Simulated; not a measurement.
**Bands, cutoff and cost in G0W0 for SiO (puckered monolayer (GeS type))**

Wanted: a G0W0 gap for SiO (puckered monolayer (GeS type)) that is converged in bands and cutoff, or an estimate of the limit.

Method: G0W0 on PBE, plane waves, PAW; PAW set soft_1.

## Step 1: Set-up

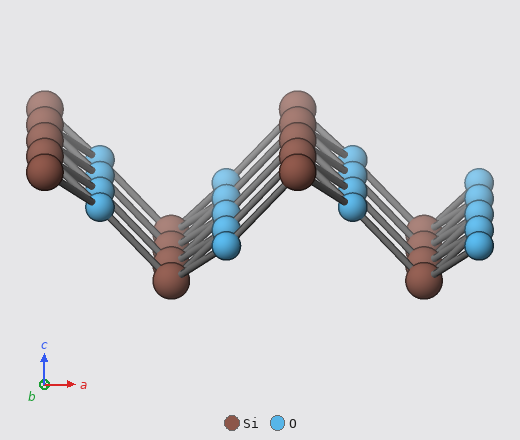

The starting structure, seen nearly edge on (silicon brown, oxygen blue). 2×4×1 cells are drawn. Some periodic images of atoms are drawn too.

The cell holds 4 atoms: 2 Si and 2 O. Cell: a = 4.509 Å, b = 2.686 Å, c = 27.400 Å, α = 90.0°, β = 90.0°, γ = 90.0°. Vacuum lies along c.

The structure was relaxed with PBE. The runs that relaxed it are not among those shown. The Coulomb interaction is cut off across the vacuum.

## Step 2: 105 empty bands, screening to 27 eV

G0W0 replaces the xc potential by the self-energy, built once from these orbitals. Only a window of levels is corrected, while the sums run over the empty bands that the input names. This step takes PAW set soft_1 files.

Contents of input.yaml:

```yaml
crystal:
  lattice:
    - [4.5089660309, 0.0, 0.0]
    - [0.0, 2.6859207781, 0.0]
    - [0.0, 0.0, 27.4]
  atoms:
    - { symbol: Si, position: [0.1910117887, 0.0, 0.5381102152] }
    - { symbol: O, position: [0.4089882113, 0.5, 0.510104564] }
    - { symbol: Si, position: [0.6910117887, 0.5, 0.4618897848] }
    - { symbol: O, position: [-0.0910117887, 0.0, 0.489895436] }
  periodic: [true, true, false]
kpoints:
  mp_grid: { grid: [4, 6, 1] }
hamiltonian:
  xc: pbe
  pseudopotentials: { kind: paw, paw: { folder: soft_1 } }
scf:
  occupations: { method: fixed }
gw:
  n_empty_bands: 105
  ecut_chi: 27.0
  qp_bands: [v2, c2]
  qp_kpoints: band_edges
  screening: { model: contour_deformation }
```

Launch:

```sh
dft run input.yaml --threads 4 --pin off --max-ram 17510MiB --backend cpu --events-out ev --progress --plain --runs-dir out
```

Numbers of over 12 decimals in the logs are rounded to 6 here.

What it wrote:

```text
Engine: dft, aarch64-unknown-linux-gnu
Pseudopotentials: kind: paw
Pseudopotential: Si, paw, valence charge 4, recommended cutoff 420 eV (normal), soft_1/Si.paw
Pseudopotential: O, paw, valence charge 6, recommended cutoff 420 eV (normal), soft_1/O.paw
Functional definition: PBE
  parameter kappa = 0.804
  parameter beta = 0.066725
  exchange = pbe_x(kappa = kappa, mu = beta*pi^2/3)
  correlation = pbe_c(beta = beta)
Crystal: 4 atoms, lattice volume = 331.834 Å³
Basis set: ecut = 420 eV, 6533 PW (Γ)
Bands: 14, of which v1, the nominal top of the filled ones, is band 10 counted from 1 (9 counted from 0)
Symmetry: 4 space group operations
Space group: Pmn21 (ITA 31), of the structure as read, at distance tolerance 6.9e-5 Å
k-points: 12 of 24 (time reversal used)
Non-local potential: Si, projectors of the file, l = 0: 2, l = 1: 2, l = 2: 1
Non-local potential: O, projectors of the file, l = 0: 2, l = 1: 2, l = 2: 1
PAW form: soft (Blöchl's): semilocal exchange-correlation on the pseudo side does not see the compensation charge
PAW one-centre angular grid: Si, 110 points (default); XC on 64 Gauss nodes
PAW one-centre angular grid: O, 110 points (default); XC on 64 Gauss nodes
Initial density: superposition of atomic densities (neutral atoms: chi_scale 0, normalization atom)
Initial wavefunctions: pseudopotential atomic-orbital guess
Functional: x = pbe(κ = 0.804, μ = 0.219515), c = pbe(β = 0.066725)
SCF iter   1: F=—  HF=-2409.184689 eV  |F-HF|=—  |Δ(HF+E_count)|=         —  Δρ=5.35e-2  dr2=8.87e0  ethr=3.10e-3  ⟨swp⟩=6.9  Hψ=1196  notcnv=0  defer=24
preconditioner: auto → Resta (q_TF=auto, 1.708 Å⁻¹)  ε∞=1.5  [insulator: Δε(μ)=1.419 eV  Ē_g=11.106 eV  n_scr=32 (ndim 8)  ℏωp=8.2 eV  f_vac=0.754  ε∞_Penn≈1.5  vacuum switching on, ρ_ref=8.9e-3 e/Å³]
SCF iter   2: F=—  HF=-2407.244435 eV  |F-HF|=—  |Δ(HF+E_count)|=    1.94e0  Δρ=3.02e-2  dr2=1.89e0  ethr=3.10e-3  ⟨swp⟩=5.6  Hψ=688  notcnv=0  defer=24
SCF iter   3: F=—  HF=-2406.807587 eV  |F-HF|=—  |Δ(HF+E_count)|=   4.37e-1  Δρ=8.15e-3  dr2=1.46e-1  ethr=3.10e-3  ⟨swp⟩=3.4  Hψ=466  notcnv=0  defer=24
SCF iter   4: F=—  HF=-2406.794638 eV  |F-HF|=—  |Δ(HF+E_count)|=   1.29e-2  Δρ=1.44e-3  dr2=6.72e-3  ethr=7.30e-4  ⟨swp⟩=3.1  Hψ=383  notcnv=0  defer=24
SCF iter   5: F=—  HF=-2406.794158 eV  |F-HF|=—  |Δ(HF+E_count)|=   4.80e-4  Δρ=3.27e-4  dr2=2.68e-4  ethr=3.36e-5  ⟨swp⟩=3.7  Hψ=386  notcnv=0  defer=24
SCF iter   6: F=—  HF=-2406.794216 eV  |F-HF|=—  |Δ(HF+E_count)|=   5.82e-5  Δρ=8.09e-5  dr2=2.12e-5  ethr=1.34e-6  ⟨swp⟩=3.2  Hψ=403  notcnv=0  defer=24
SCF iter   7: F=—  HF=-2406.794218 eV  |F-HF|=—  |Δ(HF+E_count)|=   2.50e-6  Δρ=1.64e-5  dr2=1.04e-6  ethr=1.06e-7  ⟨swp⟩=3.0  Hψ=306  notcnv=0  defer=24
SCF iter   8: F=-2406.794218 eV  HF=-2406.794218 eV  |F-HF|=3.84e-8  |Δ(HF+E_count)|=   1.11e-7  Δρ=3.75e-6  dr2=4.78e-8  ethr=5.00e-10  ⟨swp⟩=13.3  Hψ=1244  notcnv=0
SCF 1 converged in 8 iterations: F = -2406.794218 eV  dr2 = 4.78e-8
  greatest PAW one-centre occupation: 0.864 electrons in one spin orbital (limit 2), on the O atom at site 3 (counted from 0), in its partial waves of l = 0
NSCF: frozen V_eff on 12 k-points
G₀W₀ screening: q 1/12
[... further progress lines ...]
SCF converged after 8 iterations
Free energy (F): -2406.794218 eV
Harris-Foulkes:  -2406.794218 eV  (|F-HF|=3.84e-8)
Internal energy: -2406.794218 eV  (E = F + TS)
E sigma→0 (E₀):  -2406.794218 eV
Fermi energy:    -5.466662 eV
--- Per-component energies (eV) ---
  E_band       = -281.075621
  E_kinetic    = 421.007867
  E_local      = -18424.784823  (includes V_loc(G=0)·N_el)
  E_nonlocal   = 149.072015
  E_hartree    = 8970.161990
  E_xc         = -255.805847
  E_vxc        = -277.612959  (∫ρ·V_xc dr)
  E_paw        = -1347.507014  (= ΣΔE_a)
  E_vpaw       = -89.070996  (= ΣTr[D̂ρ^β])
  E_aug_tail   = 0.001632  (compensation charges beyond the density's cutoff)
  E_ewald      = 8081.059962
  E_smearing   = -0.000000  (= −TS)
  E_closure    = -0.000000  (closes the sum)
  Σ components = -2406.794218   (vs F -2406.794218, Δ=0.00e0)
--- Band table (eV; the first three rows and the last of 12) ---
  k-point 0: bands = [... 6 lower, -9.9420, -9.6759, -8.6975, -6.5604, -2.7458, -1.7633 (-1.7633°), -0.4211, -0.3486]
  k-point 1: bands = [... 6 lower, -11.3321, -9.3388, -8.4664, -6.3317, -1.9058, -1.5663, -0.0459, 0.1281]
  k-point 2: bands = [... 6 lower, -10.8244, -9.4008, -7.2498, -5.7888, -2.9276, -1.3908, -0.2414, 0.7062]
  k-point 11: bands = [... 6 lower, -9.6699, -9.6699, -5.8414, -5.8414, -3.4292, -3.4292, -0.3175, -0.3175]
  ° read free of the cell's end (the report's vacuum.weakly_bound_levels)
--- G₀W₀: contour deformation, 6 samples at zero and on the imaginary axis and 1 off it, 24 q-points, 105 empty bands' worth ---
  eigenvalues of the whole cell's RPA ε∞ on this k-mesh (on a slab, of 1 + 4πα/V) = 1.1491, 1.9337, 4.7436; static W/v taken at q = 0 is 0.531991
  bands read: the sum over 115 bands ends inside a degenerate multiplet in 6 slots, whose members it reads at an even weight; the widest, k=3: bands 115 to 116 (counted from 1) at 1/2 each
  gw.qp_kpoints: band_edges: 7 of 12 stored k-points solved, in 1 pass; an edge of the gap read off the rows below is read off those points alone
    valence top: of the k-points left out ik 6 came nearest to being solved in a further pass, in band 10 (counted from 1, as in the quasiparticle table): it holds the edge there only if its correction is more favourable than any solved in that band by at least 0.504 eV; those differ by 0.312 eV
    conduction bottom: of the k-points left out ik 6 came nearest to being solved in a further pass, in band 11 (counted from 1, as in the quasiparticle table): it holds the edge there only if its correction is more favourable than any solved in that band by at least 1.062 eV; those differ by 0.214 eV
  `?` marks the rows in doubt; gw_qp.tsv's column doubts and the gw_qp event give each row's grounds
    ik  band        ε_KS         Σx   Σc(E_QP)       V_xc       Z   E_QP_lin       E_QP  E_QP is
     0     9     -8.6975   -23.9652     4.6578   -18.7391  0.6355    -9.3119    -9.2657  root
     0    10     -6.5604   -17.8627     2.9421   -14.5290  0.6599    -6.9647    -6.9520  root
     0    11     -2.7458    -6.5107    -3.9354   -11.2926  0.6849    -1.8193    -1.8992  root
     0    12     -1.7633    -5.8615    -3.1567    -9.6602  0.7157    -1.0861    -1.1212  root
     2     9     -7.2498   -16.4289     2.6505   -13.5766  0.6153    -7.4586    -7.4516  root
     2    10     -5.7888   -16.7984     2.1480   -14.3940  0.6714    -6.0498    -6.0451  root
     2    11     -2.9276    -7.9085    -3.5714   -12.3543  0.6742    -1.9755    -2.0532  root
     2    12     -1.3908    -8.7560    -4.0090   -13.5616  0.6130    -0.4963    -0.5941  root
     3     9     -5.4667   -15.3802     1.5761   -13.6577  0.6767    -5.6145    -5.6131  root
     3    10     -5.4667   -15.3802     1.5761   -13.6577  0.6767    -5.6145    -5.6131  root
     3    11     -4.0114    -9.0408    -2.7989   -12.6590  0.6895    -3.1305    -3.1921  root
     3    12     -4.0114    -9.0408    -2.7989   -12.6590  0.6895    -3.1305    -3.1921  root
     4     9     -8.7701   -19.8267     4.1369   -15.4467  0.5447    -9.0199    -9.0131  root ?
     4    10     -6.9150   -17.8186     3.0166   -14.4447  0.6451    -7.2844    -7.2724  root
     4    11     -2.9335    -6.2045    -3.5349   -10.4783  0.6981    -2.1444    -2.1946  root
     4    12     -1.7572    -5.7941    -3.5754    -9.9801  0.6617    -1.0998    -1.1467  root
     7     9     -5.6685   -15.3437     1.4268   -13.8205  0.6723    -5.7655    -5.7648  root
     7    10     -5.6685   -15.3437     1.4268   -13.8205  0.6723    -5.7655    -5.7648  root
     7    11     -3.7507    -9.2808    -2.6470   -12.7070  0.6846    -2.9107    -2.9715  root
     7    12     -3.7507    -9.2808    -2.6470   -12.7070  0.6846    -2.9107    -2.9715  root
     8     9     -7.8821   -17.6165     3.3415   -14.0139  0.5777    -8.1497    -8.1432  root ?
     8    10     -7.8821   -17.6165     3.3415   -14.0139  0.5777    -8.1497    -8.1432  root ?
     8    11     -2.6641    -6.4571    -3.3243   -10.4419  0.6954    -1.9624    -2.0036  root
     8    12     -2.6641    -6.4571    -3.3243   -10.4419  0.6954    -1.9624    -2.0036  root
    11     9     -5.8414   -15.5766     1.4221   -14.0747  0.6675    -5.9217    -5.9213  root
    11    10     -5.8414   -15.5766     1.4221   -14.0747  0.6675    -5.9217    -5.9213  root
    11    11     -3.4292    -9.5914    -2.6354   -12.9981  0.6738    -2.5859    -2.6578  root
    11    12     -3.4292    -9.5914    -2.6354   -12.9981  0.6738    -2.5859    -2.6578  root
```

Run time: 31 s. Hardware: 4 threads of Arm Neoverse V1, shared host; peak memory 1 GiB; 2 min of CPU time.

Reading the cycles: dr2 is the Hartree energy of the density residual (eV), the measure of convergence; HF is the Harris–Foulkes estimate of the energy, which meets the free energy F at convergence.

This step gave:

```yaml
bands_summed: 115
plane_waves_in_the_screening_matrix: 83
q_points_in_the_mesh: 24
g0w0_gap_on_the_mesh: 2.421 eV
k_of_the_valence_top: 0, -0.5, 0
k_of_the_conduction_bottom: 0, -0.5, 0
starting_gap_on_the_mesh: 1.455 eV
z_at_the_valence_top: 0.6767
z_at_the_conduction_bottom: 0.6895
least_direct_g0w0_gap_on_the_computed_points: 2.421 eV
```

The gap on the mesh goes from 1.46 eV to 2.42 eV, a correction of +0.97 eV. Between the two edge states, bare exchange in place of the xc potential would open the gap by 5.34 eV, and correlation takes back 4.38 eV.

## Step 3: 299 empty bands, screening to 54 eV

Bands and screening cutoff are moved together, since each hides the error of the other.

Edit input.yaml of step 2 so:

```diff
@@ -19,4 +19,4 @@
 gw:
-  n_empty_bands: 105
-  ecut_chi: 27.0
+  n_empty_bands: 299
+  ecut_chi: 54.0
   qp_bands: [v2, c2]
```

What it wrote:

```text
[...]
Crystal: 4 atoms, lattice volume = 331.834 Å³
Basis set: ecut = 420 eV, 6533 PW (Γ)
Bands: 14, of which v1, the nominal top of the filled ones, is band 10 counted from 1 (9 counted from 0)
Symmetry: 4 space group operations
[...]
k-points: 12 of 24 (time reversal used)
[...]
SCF iter   1: F=—  HF=-2409.184689 eV  |F-HF|=—  |Δ(HF+E_count)|=         —  Δρ=5.35e-2  dr2=8.87e0  ethr=3.10e-3  ⟨swp⟩=6.9  Hψ=1196  notcnv=0  defer=24
[...]
SCF iter   8: F=-2406.794218 eV  HF=-2406.794218 eV  |F-HF|=3.84e-8  |Δ(HF+E_count)|=   1.11e-7  Δρ=3.75e-6  dr2=4.78e-8  ethr=5.00e-10  ⟨swp⟩=13.3  Hψ=1244  notcnv=0
SCF 1 converged in 8 iterations: F = -2406.794218 eV  dr2 = 4.78e-8
[...]
NSCF: frozen V_eff on 12 k-points
G₀W₀ screening: q 1/12
[... further progress lines ...]
SCF converged after 8 iterations
Free energy (F): -2406.794218 eV
[...]
Internal energy: -2406.794218 eV  (E = F + TS)
E sigma→0 (E₀):  -2406.794218 eV
Fermi energy:    -5.466662 eV
[...]
--- Band table (eV; the first three rows and the last of 12) ---
  k-point 0: bands = [... 6 lower, -9.9420, -9.6759, -8.6975, -6.5604, -2.7458, -1.7633 (-1.7633°), -0.4211, -0.3486]
  k-point 1: bands = [... 6 lower, -11.3321, -9.3388, -8.4664, -6.3317, -1.9058, -1.5663, -0.0459, 0.1281]
  k-point 2: bands = [... 6 lower, -10.8244, -9.4008, -7.2498, -5.7888, -2.9276, -1.3908, -0.2414, 0.7062]
  k-point 11: bands = [... 6 lower, -9.6699, -9.6699, -5.8414, -5.8414, -3.4292, -3.4292, -0.3175, -0.3175]
  ° read free of the cell's end (the report's vacuum.weakly_bound_levels)
[...]
0     9     -8.6975   -23.9652     4.7592   -18.7391  0.6286    -9.1971    -9.1643  root
     0    10     -6.5604   -17.8627     2.8600   -14.5290  0.6519    -7.0529    -7.0341  root
     0    11     -2.7458    -6.5107    -4.1105   -11.2926  0.6801    -2.0306    -2.0744  root
     0    12     -1.7633    -5.8615    -3.2304    -9.6602  0.7132    -1.1692    -1.1949  root
     2     9     -7.2498   -16.4289     2.4628   -13.5766  0.6090    -7.6588    -7.6393  root
     2    10     -5.7888   -16.7984     2.0017   -14.3940  0.6620    -6.2035    -6.1915  root
     2    11     -2.9276    -7.9085    -3.7765   -12.3543  0.6670    -2.2194    -2.2582  root
     2    12     -1.3908    -8.7560    -4.2002   -13.5616  0.6066    -0.7290    -0.7853  root
[...]
4     9     -8.7701   -19.8267     4.0646   -15.4467  0.5414    -9.0948    -9.0854  root ?
[...]
8     9     -7.8821   -17.6165     3.2239   -14.0139  0.5711    -8.2797    -8.2609  root ?
     8    10     -7.8821   -17.6165     3.2239   -14.0139  0.5711    -8.2797    -8.2609  root ?
[...]
11     9     -5.8414   -15.5766     1.1900   -14.0747  0.6580    -6.1612    -6.1534  root
    11    10     -5.8414   -15.5766     1.1900   -14.0747  0.6580    -6.1612    -6.1534  root
    11    11     -3.4292    -9.5914    -2.8273   -12.9981  0.6655    -2.8157    -2.8497  root
    11    12     -3.4292    -9.5914    -2.8273   -12.9981  0.6655    -2.8157    -2.8497  root
```

Elapsed: 2.4 min, on 4 threads; peak memory 2.4 GiB.

This step gave:

| Item | Value |
| --- | --- |
| bands summed | 309 |
| plane waves in the screening matrix | 319 |
| q-points in the mesh | 24 |
| G0W0 gap on the mesh | 2.501 eV |
| k of the valence top | 0, -0.5, 0 |
| k of the conduction bottom | 0, -0.5, 0 |
| starting gap on the mesh | 1.455 eV |
| Z at the valence top | 0.6657 |
| Z at the conduction bottom | 0.6835 |
| least direct G0W0 gap on the computed points | 2.501 eV |

Against the run with 4×6×1 mesh, 105 empty bands, screening to 27 eV, PAW set soft_1 files, the gap moves by +0.08 eV.

## Step 4: 643 empty bands, screening to 90 eV

Edit input.yaml of step 3 so:

```diff
@@ -18,5 +18,6 @@
   occupations: { method: fixed }
+  convergence: { dr2_threshold: 1.0e-10 }
 gw:
-  n_empty_bands: 299
-  ecut_chi: 54.0
+  n_empty_bands: 643
+  ecut_chi: 90.0
   qp_bands: [v2, c2]
```

What it wrote:

```text
[...]
Crystal: 4 atoms, lattice volume = 331.834 Å³
Basis set: ecut = 420 eV, 6533 PW (Γ)
Bands: 14, of which v1, the nominal top of the filled ones, is band 10 counted from 1 (9 counted from 0)
Symmetry: 4 space group operations
[...]
k-points: 12 of 24 (time reversal used)
[...]
8    10     -7.8821   -17.6165     3.1170   -14.0139  0.5708    -8.4101    -8.3677  root ?
[...]
11     9     -5.8414   -15.5767     1.0341   -14.0747  0.6550    -6.3281    -6.3093  root
    11    10     -5.8414   -15.5767     1.0341   -14.0747  0.6550    -6.3281    -6.3093  root
    11    11     -3.4291    -9.5914    -2.9713   -12.9981  0.6628    -2.9768    -2.9937  root
    11    12     -3.4291    -9.5914    -2.9713   -12.9981  0.6628    -2.9768    -2.9937  root
[key lines of the parts left out:]
SCF converged after 10 iterations
Free energy (F): -2406.794218 eV
Fermi energy:    -5.466654 eV
```

It took 11 min on 4 threads; peak memory 6.4 GiB.

This step gave:

| Item | Value |
| --- | --- |
| bands summed | 653 |
| plane waves in the screening matrix | 617 |
| G0W0 gap on the mesh | 2.549 eV |
| k of the valence top | 0, -0.5, 0 |
| k of the conduction bottom | 0, -0.5, 0 |
| starting gap on the mesh | 1.455 eV |
| least direct G0W0 gap on the computed points | 2.549 eV |

Against the run with 4×6×1 mesh, 299 empty bands, screening to 54 eV, PAW set soft_1 files, the gap moves by +0.05 eV.

## Step 5: Changing the k mesh: 2×4×1 mesh, 299 empty bands, screening to 54 eV, PAW set soft_1 files

A second mesh at equal bands and cutoff isolates the sampling error. Bands and cutoff differ from the step before, so it is read against an earlier run that matches them.

Edit input.yaml of step 4 so:

```diff
@@ -12,3 +12,3 @@
 kpoints:
-  mp_grid: { grid: [4, 6, 1] }
+  mp_grid: { grid: [2, 4, 1] }
 hamiltonian:
@@ -18,6 +18,5 @@
   occupations: { method: fixed }
-  convergence: { dr2_threshold: 1.0e-10 }
 gw:
-  n_empty_bands: 643
-  ecut_chi: 90.0
+  n_empty_bands: 299
+  ecut_chi: 54.0
   qp_bands: [v2, c2]
```

What it wrote:

```text
[...]
Crystal: 4 atoms, lattice volume = 331.834 Å³
Basis set: ecut = 420 eV, 6533 PW (Γ)
Bands: 14, of which v1, the nominal top of the filled ones, is band 10 counted from 1 (9 counted from 0)
Symmetry: 4 space group operations
[...]
k-points: 6 of 8
[...]
3    11     -2.6750    -6.4678    -3.5569   -10.4463  0.6652    -2.2368    -2.2535  root
     3    12     -2.6750    -6.4678    -3.5569   -10.4463  0.6652    -2.2368    -2.2535  root
     5     9     -5.8528   -15.6404     1.4359   -14.0755  0.6321    -5.9832    -5.9818  root
     5    10     -5.8528   -15.6404     1.4359   -14.0755  0.6321    -5.9832    -5.9818  root
     5    11     -3.4463    -9.5642    -3.0491   -12.9937  0.6371    -3.0511    -3.0659  root
     5    12     -3.4463    -9.5642    -3.0491   -12.9937  0.6371    -3.0511    -3.0659  root
[key lines of the parts left out:]
SCF converged after 8 iterations
Free energy (F): -2406.715352 eV
Fermi energy:    -5.472408 eV
```

Elapsed: 45 s, on 4 threads; peak memory 2.5 GiB; 2.9 min of CPU time.

Numbers from this step:

```
bands summed                                 : 309
plane waves in the screening matrix          : 319
G0W0 gap on the mesh                         : 2.278 eV
k of the valence top                         : 0, -0.5, 0
k of the conduction bottom                   : 0, -0.5, 0
starting gap on the mesh                     : 1.439 eV
least direct G0W0 gap on the computed points : 2.278 eV
```

Against the run with 4×6×1 mesh, 299 empty bands, screening to 54 eV, PAW set soft_1 files, the gap moves by −0.22 eV.

[end of part 1 of 2]

[Paths, hosts, dates, memory and timing lines, banners, echoed tables and standing remarks are left out of the program output.]

[Logs are printed without paths, hosts, clocks, repeated set-up lines and the standing remarks that a program may print on its own settings, such as how far it seeks lower states.]

[Runs of the session that timed out or met a known fault of the program may be left out.]

[Cells called generated may have been cut or substituted from an entry of the Crystallography Open Database or the Materials Project.]

[Hosts, paths, dates, database ids (printed as entryN), source tags and the programs' standing remarks are cut or masked in the printed files.]
